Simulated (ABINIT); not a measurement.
**Ge: geometry relaxation (part 1 of 3)**

The run: geometry relaxation of Ge (Im-3m, 3 atoms in the cell). Method and program: Kohn-Sham DFT of a periodic cell, LDA-PZ, spin-orbit coupling, HGH LDA, no spin polarisation (ABINIT 10.8.3).

The structure was built on a prototype by a generator; it need not be a known phase.

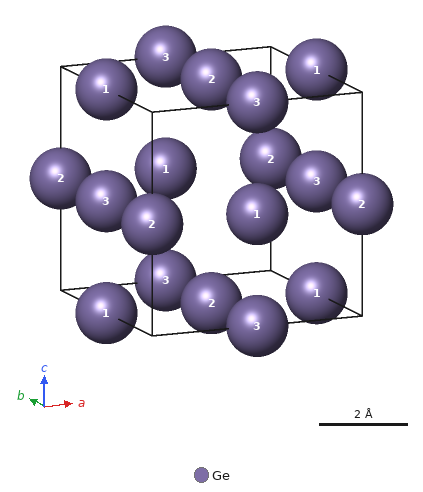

The input geometry (spheres-only view of the cell 2 times as large as that of the calculation, set on its symmetry axes, seen slightly off an axis; atoms are numbered from 1 in the order of the input). An atom can appear more than once, as a periodic image.

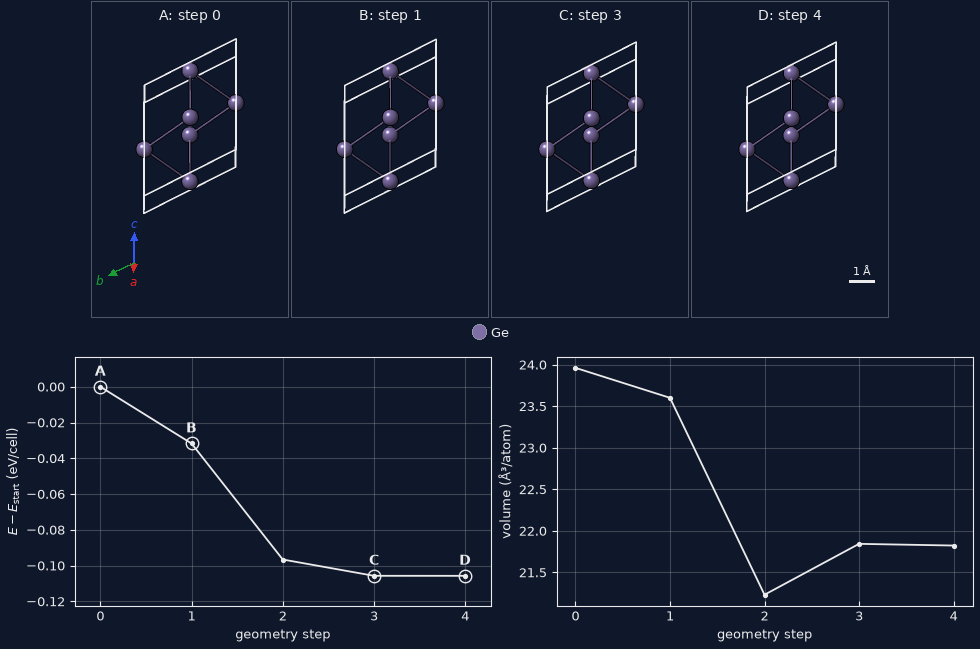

Frames of the relaxation (ball-and-stick view of the cell of the calculation, seen at an oblique angle) above the curves, on which the letters mark them (steps are counted from 0).

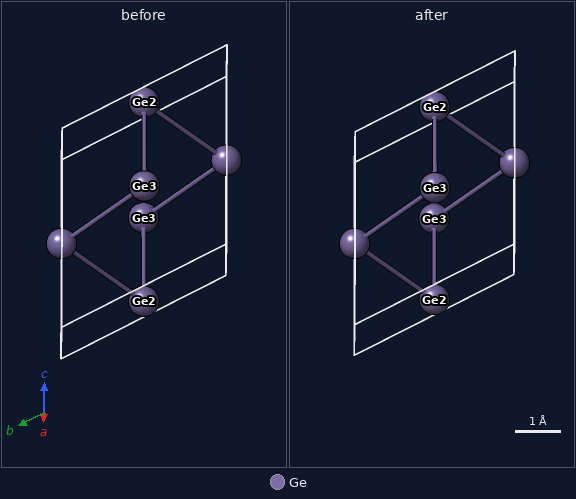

Before (left) and after (right) the relaxation, at one scale (ball-and-stick view of the cell of the calculation, seen at an oblique angle). The atoms keep their places relative to the cell (all moves are under 0.005 Å). The drawn cell changes as follows: a = b = c 4.537 → 4.398 Å (−3.1 %); the volume changes by −8.9 %. Among the contacts that change: Ge1–Ge2 2.619 → 2.539 Å. The space group stays Im-3m (No. 229). Over 4 geometry steps the energy falls by 0.106 eV per cell of the calculation. All forces vanish by symmetry, so only the cell relaxes. (Atoms are counted from 1 in the order of the input.)

The input that produced these results follows, with the program's output.

The input:
```
pp_dirpath "./"
pseudos "Ge.hgh"

acell 8.5734642958 8.5734642958 8.5734642958
rprim
    -0.5773502692     0.5773502692     0.5773502692
     0.5773502692    -0.5773502692     0.5773502692
     0.5773502692     0.5773502692    -0.5773502692
ntypat 1
znucl 32
natom 3
typat 1 1 1
chkprim 0
chksymtnons 0
tolsym 1.0e-6
xred
            1/2            0.0            1/2
            1/2            1/2            0.0
            0.0            1/2            1/2

ecut 8.0
ecutsm 0.5

kptopt 1
ngkpt 5 5 5
nshiftk 1
shiftk 0.0 0.0 0.0

ixc 2

nband 20
occopt 3
tsmear 0.00183747

nspinor 2
nspden 1
so_psp 1*1

nstep 80
tolvrs 1.0e-12

iomode 3
prteig 0
prtebands 0
prtwf 0
prtden 0

ionmov 2
optcell 2
ntime 50
tolmxf 2.0e-5
dilatmx 1.08
```

Run as:
```bash
abinit run.abi > log 2>&1
```

What the program printed:
```
.Version 10.8.3 of ABINIT
 Symmetries : space group Im -3 m (#229); Bravais cI (body-center cubic)
================================================================================
 Values of the parameters that define the memory need of the present run
     intxc =       0    ionmov =       2      iscf =       7    lmnmax =       9
     lnmax =       9     mgfft =      24  mpssoang =       5    mqgrid =    3001
     natom =       3  nloc_mem =       1    nspden =       1   nspinor =       2
    nsppol =       1      nsym =      48    n1xccc =       0    ntypat =       1
    occopt =       3   xclevel =       1
       mpw =         676          nfft =       13824          nkpt =          10
================================================================================
================================================================================

--------------------------------------------------------------------------------
------------- Echo of variables that govern the present computation ------------
--------------------------------------------------------------------------------
 -outvars: echo values of preprocessed input variables --------
            acell      8.5734642958E+00  8.5734642958E+00  8.5734642958E+00 Bohr
              amu      7.26100000E+01
          chkprim           0
      chksymtnons           0
          dilatmx      1.08000000E+00
             ecut      8.00000000E+00 Hartree
           ecutsm      5.00000000E-01 Hartree
           ionmov           2
              ixc           2
         kptrlatt        5    0    0      0    5    0      0    0    5
          kptrlen      4.28673215E+01
            natom           3
            nband          20
            ngfft          24      24      24
             nkpt          10
          nspinor           2
            nstep          80
             nsym          48
            ntime          50
           ntypat           1
           occopt           3
          optcell           2
           prtden           0
        prtebands           0
           prteig           0
            prtwf           0
            rprim     -5.7735026920E-01  5.7735026920E-01  5.7735026920E-01
                       5.7735026920E-01 -5.7735026920E-01  5.7735026920E-01
                       5.7735026920E-01  5.7735026920E-01 -5.7735026920E-01
          spgroup         229
           tolmxf      2.00000000E-05
           tolsym      1.00000000E-06
           tolvrs      1.00000000E-12
           tsmear      1.83747000E-03 Hartree
            typat      1  1  1
           xangst      8.9597645196E-17  2.6193699983E+00  1.4540424410E-16
                      -5.7699722307E-17  1.2149556809E-16  2.6193699983E+00
                       2.6193699983E+00  8.9597645196E-17 -8.9597645196E-17
            xcart      1.6931501095E-16  4.9498919192E+00  2.7477419890E-16
                      -1.0903667270E-16  2.2959334919E-16  4.9498919192E+00
                       4.9498919192E+00  1.6931501095E-16 -1.6931501095E-16
             xred      5.0000000000E-01  1.2177707964E-17  5.0000000000E-01
                       5.0000000000E-01  5.0000000000E-01  1.2177707964E-17
                       1.2177707964E-17  5.0000000000E-01  5.0000000000E-01
            znucl       32.00000

================================================================================

 chkinp: Checking input parameters for consistency.

================================================================================
== DATASET  1 ==================================================================

--- !DatasetInfo
iteration_state: {dtset: 1, }
dimensions: {natom: 3, nkpt: 10, mband: 20, nsppol: 1, nspinor: 2, nspden: 1, mpw: 676, }
cutoff_energies: {ecut:   8.0, pawecutdg:  -1.0, }
electrons: {nelect:   1.20000000E+01, charge:   0.00000000E+00, occopt:   3.00000000E+00, tsmear:   1.83747000E-03, }
meta: {optdriver: 0, ionmov: 2, optcell: 2, iscf: 7, paral_kgb: 0, }
...

 Exchange-correlation functional for the present dataset will be:
  LDA: Perdew-Zunger-Ceperley-Alder - ixc=2
  J.P.Perdew and A.Zunger, PRB 23, 5048 (1981)

 Real(R)+Recip(G) space primitive vectors, cartesian coordinates (Bohr,Bohr^-1):
 R(1)= -4.9498919  4.9498919  4.9498919  G(1)=  0.0000000  0.1010123  0.1010123
 R(2)=  4.9498919 -4.9498919  4.9498919  G(2)=  0.1010123  0.0000000  0.1010123
 R(3)=  4.9498919  4.9498919 -4.9498919  G(3)=  0.1010123  0.1010123  0.0000000
 Unit cell volume ucvol=  4.8511772E+02 bohr^3
 Angles (23,13,12)=  1.09471221E+02  1.09471221E+02  1.09471221E+02 degrees

 getcut: wavevector=  0.0000  0.0000  0.0000  ngfft=  24  24  24
         ecut(hartree)=      9.331   => boxcut(ratio)=   2.03573

--- Pseudopotential description ------------------------------------------------
- pspini: atom type   1  psp file is ./Ge.hgh
  32.00000   4.00000     10605                znucl, zion, pspdat
    3    1    2    0      2001   0.00000      pspcod,pspxc,lmax,lloc,mmax,r2well

 pspatm : COMMENT -
  the projectors are not normalized,
  so that the KB energies are not consistent with
  definition in PRB44, 8503 (1991).
  However, this does not influence the results obtained hereafter.

   2.63833464E+02                                ecore*ucvol(ha*bohr**3)
--------------------------------------------------------------------------------

================================================================================

=== [ionmov= 2] Broyden-Fletcher-Goldfarb-Shanno method (forces)
================================================================================

--- Iteration: ( 1/50) Internal Cycle: (1/1)
--------------------------------------------------------------------------------

---SELF-CONSISTENT-FIELD CONVERGENCE--------------------------------------------

--- !BeginCycle
iteration_state: {dtset: 1, itime: 1, icycle: 1, }
solver: {iscf: 7, nstep: 80, nline: 4, wfoptalg: 0, }
tolerances: {tolvrs: 1.00E-12, }
...

     iter   Etot(hartree)      deltaE(h)  residm     vres2
 ETOT  1  -11.879847173173    -1.188E+01 9.320E-03 4.097E+00
 ETOT  2  -11.886311235609    -6.464E-03 2.601E-04 9.903E-02
 ETOT  3  -11.886385347609    -7.411E-05 7.798E-05 2.634E-03
 ETOT  4  -11.886386404137    -1.057E-06 2.267E-05 9.689E-05
 ETOT  5  -11.886386441297    -3.716E-08 1.158E-05 5.730E-07
 ETOT  6  -11.886386441570    -2.733E-10 3.945E-06 3.238E-09
 ETOT  7  -11.886386441571    -1.345E-12 2.595E-06 4.635E-11
 ETOT  8  -11.886386441571    -1.776E-14 1.452E-06 7.666E-14

 At SCF step    8       vres2   =  7.67E-14 < tolvrs=  1.00E-12 =>converged.

 Cartesian components of stress tensor (hartree/bohr^3)
  sigma(1 1)=  1.68066043E-04  sigma(3 2)=  0.00000000E+00
  sigma(2 2)=  1.68066043E-04  sigma(3 1)=  0.00000000E+00
  sigma(3 3)=  1.68066043E-04  sigma(2 1)=  0.00000000E+00

--- !ResultsGS
iteration_state: {dtset: 1, itime: 1, icycle: 1, }
comment   : Summary of ground state results
lattice_vectors:
- [ -4.9498919,   4.9498919,   4.9498919, ]
- [  4.9498919,  -4.9498919,   4.9498919, ]
- [  4.9498919,   4.9498919,  -4.9498919, ]
lattice_lengths: [   8.57346,    8.57346,    8.57346, ]
lattice_angles: [109.471, 109.471, 109.471, ] # degrees, (23, 13, 12)
lattice_volume:   4.8511772E+02
convergence: {deltae: -1.776E-14, res2:  7.666E-14, residm:  1.452E-06, diffor: null, }
etotal    :  -1.18863864E+01
entropy   :   0.00000000E+00
fermie    :   1.38992320E-01
cartesian_stress_tensor: # hartree/bohr^3
- [  1.68066043E-04,   0.00000000E+00,   0.00000000E+00, ]
- [  0.00000000E+00,   1.68066043E-04,   0.00000000E+00, ]
- [  0.00000000E+00,   0.00000000E+00,   1.68066043E-04, ]
pressure_GPa:  -4.9447E+00
xred      :
- [  5.0000E-01,   1.2178E-17,   5.0000E-01, Ge]
- [  5.0000E-01,   5.0000E-01,   1.2178E-17, Ge]
- [  1.2178E-17,   5.0000E-01,   5.0000E-01, Ge]
cartesian_forces: # hartree/bohr
- [ -0.00000000E+00,  -0.00000000E+00,  -0.00000000E+00, ]
- [ -0.00000000E+00,  -0.00000000E+00,  -0.00000000E+00, ]
- [ -0.00000000E+00,  -0.00000000E+00,  -0.00000000E+00, ]
force_length_stats: {min:   0.00000000E+00, max:   0.00000000E+00, mean:   0.00000000E+00, }
...

 Integrated electronic density in atomic spheres:
 ------------------------------------------------
 Atom  Sphere_radius  Integrated_density
    1        2.00000          1.57567613
    2        2.00000          1.57567613
    3        2.00000          1.57567613

---OUTPUT-----------------------------------------------------------------------

 Cartesian coordinates (xcart) [bohr]
  1.69315010947373E-16  4.94989191915672E+00  2.74774198902690E-16
 -1.09036672701320E-16  2.29593349193426E-16  4.94989191915672E+00
  4.94989191915672E+00  1.69315010947373E-16 -1.69315010947373E-16
 Reduced coordinates (xred)
  5.00000000000000E-01  1.21777079642422E-17  5.00000000000000E-01
  5.00000000000000E-01  5.00000000000000E-01  1.21777079642422E-17
  1.21777079642422E-17  5.00000000000000E-01  5.00000000000000E-01
 Cartesian forces (fcart) [Ha/bohr]; max,rms= 0.00000E+00 0.00000E+00 (free atoms)
 -0.00000000000000E+00 -0.00000000000000E+00 -0.00000000000000E+00
 -0.00000000000000E+00 -0.00000000000000E+00 -0.00000000000000E+00
 -0.00000000000000E+00 -0.00000000000000E+00 -0.00000000000000E+00
 Gradient of E wrt nuclear positions in reduced coordinates (gred)
  0.00000000000000E+00  0.00000000000000E+00 -0.00000000000000E+00
  0.00000000000000E+00  0.00000000000000E+00 -0.00000000000000E+00
  0.00000000000000E+00  0.00000000000000E+00 -0.00000000000000E+00
 Scale of Primitive Cell (acell) [bohr]
  8.57346429580000E+00  8.57346429580000E+00  8.57346429580000E+00
 Real space primitive translations (rprimd) [bohr]
 -4.94989191915672E+00  4.94989191915672E+00  4.94989191915672E+00
  4.94989191915672E+00 -4.94989191915672E+00  4.94989191915672E+00
  4.94989191915672E+00  4.94989191915672E+00 -4.94989191915672E+00
 Unitary Cell Volume (ucvol) [Bohr^3]=  4.85117721683524E+02
 Angles (23,13,12)= [degrees]
  1.09471220634491E+02  1.09471220634491E+02  1.09471220634491E+02
 Lengths [Bohr]
  8.57346429595405E+00  8.57346429595405E+00  8.57346429595405E+00
 Stress tensor in cartesian coordinates (strten) [Ha/bohr^3]
  1.68066043470370E-04  0.00000000000000E+00  0.00000000000000E+00
  0.00000000000000E+00  1.68066043470370E-04  0.00000000000000E+00
  0.00000000000000E+00  0.00000000000000E+00  1.68066043470370E-04
 Total energy (etotal) [Ha]= -1.18863864415713E+01

--- Iteration: ( 2/50) Internal Cycle: (1/1)
--------------------------------------------------------------------------------

---SELF-CONSISTENT-FIELD CONVERGENCE--------------------------------------------

--- !BeginCycle
iteration_state: {dtset: 1, itime: 2, icycle: 1, }
solver: {iscf: 7, nstep: 80, nline: 4, wfoptalg: 0, }
tolerances: {tolvrs: 1.00E-12, }
...

     iter   Etot(hartree)      deltaE(h)  residm     vres2
 ETOT  1  -11.887503732471    -1.189E+01 8.575E-06 7.409E-02
 ETOT  2  -11.887549243238    -4.551E-05 6.975E-06 5.013E-03
 ETOT  3  -11.887551721401    -2.478E-06 1.016E-05 1.289E-04
 ETOT  4  -11.887551769374    -4.797E-08 5.933E-06 5.688E-07
 ETOT  5  -11.887551769571    -1.967E-10 1.118E-05 2.034E-09
 ETOT  6  -11.887551769572    -7.230E-13 6.291E-06 2.006E-11
 ETOT  7  -11.887551769572    -7.994E-14 1.181E-05 1.909E-13

 At SCF step    7       vres2   =  1.91E-13 < tolvrs=  1.00E-12 =>converged.

 Cartesian components of stress tensor (hartree/bohr^3)
  sigma(1 1)=  1.48862885E-04  sigma(3 2)=  0.00000000E+00
  sigma(2 2)=  1.48862885E-04  sigma(3 1)=  0.00000000E+00
  sigma(3 3)=  1.48862885E-04  sigma(2 1)=  0.00000000E+00

--- !ResultsGS
iteration_state: {dtset: 1, itime: 2, icycle: 1, }
comment   : Summary of ground state results
lattice_vectors:
- [ -4.9249347,   4.9249347,   4.9249347, ]
- [  4.9249347,  -4.9249347,   4.9249347, ]
- [  4.9249347,   4.9249347,  -4.9249347, ]
lattice_lengths: [   8.53024,    8.53024,    8.53024, ]
lattice_angles: [109.471, 109.471, 109.471, ] # degrees, (23, 13, 12)
lattice_volume:   4.7781679E+02
convergence: {deltae: -7.994E-14, res2:  1.909E-13, residm:  1.181E-05, diffor: null, }
etotal    :  -1.18875518E+01
entropy   :   0.00000000E+00
fermie    :   1.43242516E-01
cartesian_stress_tensor: # hartree/bohr^3
- [  1.48862885E-04,   0.00000000E+00,   0.00000000E+00, ]
- [  0.00000000E+00,   1.48862885E-04,   0.00000000E+00, ]
- [  0.00000000E+00,   0.00000000E+00,   1.48862885E-04, ]
pressure_GPa:  -4.3797E+00
xred      :
- [  5.0000E-01,   1.2178E-17,   5.0000E-01, Ge]
- [  5.0000E-01,   5.0000E-01,   1.2178E-17, Ge]
- [  1.2178E-17,   5.0000E-01,   5.0000E-01, Ge]
cartesian_forces: # hartree/bohr
- [ -0.00000000E+00,  -0.00000000E+00,  -0.00000000E+00, ]
- [ -0.00000000E+00,  -0.00000000E+00,  -0.00000000E+00, ]
- [ -0.00000000E+00,  -0.00000000E+00,  -0.00000000E+00, ]
force_length_stats: {min:   0.00000000E+00, max:   0.00000000E+00, mean:   0.00000000E+00, }
...

 Integrated electronic density in atomic spheres:
 ------------------------------------------------
 Atom  Sphere_radius  Integrated_density
    1        2.00000          1.55956986
    2        2.00000          1.55956986
    3        2.00000          1.55956986

---OUTPUT-----------------------------------------------------------------------
```

Timing: the LDA-PZ cell relaxation with spin-orbit coupling behind this (3 atoms in its input) needed 35 s (wall time) on one thread of AMD EPYC 7R43 (Zen 3). The host was shared with other jobs.
